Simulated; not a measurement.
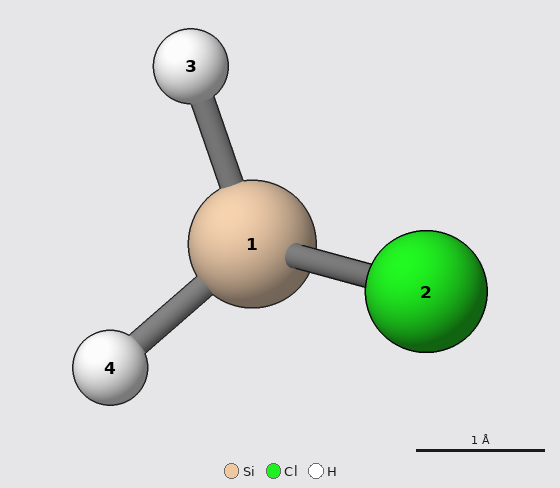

The species is neutral and a spin doublet. Computed geometry: PBE0-D4/def2-TZVP optimisation. No frequency run is at hand to confirm it as a minimum.

Describe the coordination of atom 1.

Si1 has 3 neighbours (Cl2 at 2.05, H3 at 1.49, H4 at 1.49 Å); the arrangement is trigonal pyramidal.

The run behind this (4 atoms in its input) took 4.7 s on 2 threads (processor not recorded). The program was a development build.
